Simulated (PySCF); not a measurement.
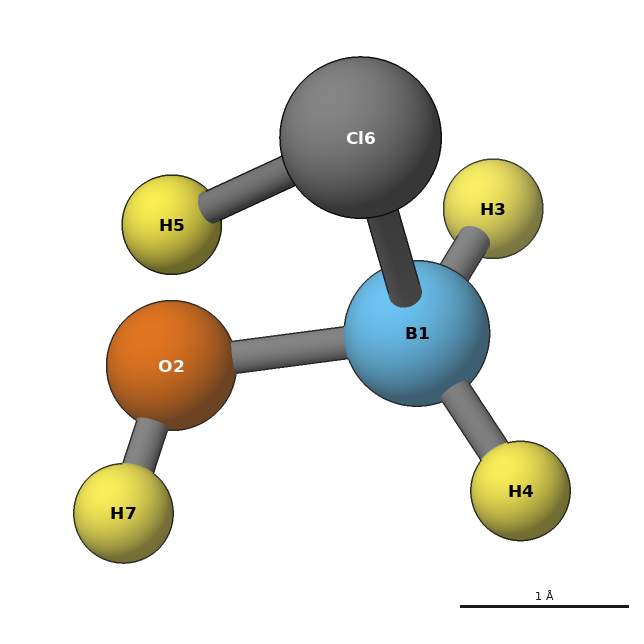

Figure made from data computed with PySCF.

The atoms are numbered. Geometry: start.

What are the angles O2–B1–H3, O2–B1–H4, O2–B1–Cl6, H3–B1–H4, H3–B1–Cl6, H4–B1–Cl6, B1–O2–H7, B1–Cl6–H5?

```
    angle  degrees
 O2–B1–H3    113.0
 O2–B1–H4    116.6
O2–B1–Cl6     90.2
 H3–B1–H4    119.9
H3–B1–Cl6    104.8
H4–B1–Cl6    106.8
 B1–O2–H7    112.7
B1–Cl6–H5     59.6
```

The PBE0-D4/def2-SVP run behind this (7 atoms in its input) took 74 s of wall time on 4 threads of AMD EPYC. The host was shared, so the time is rough.
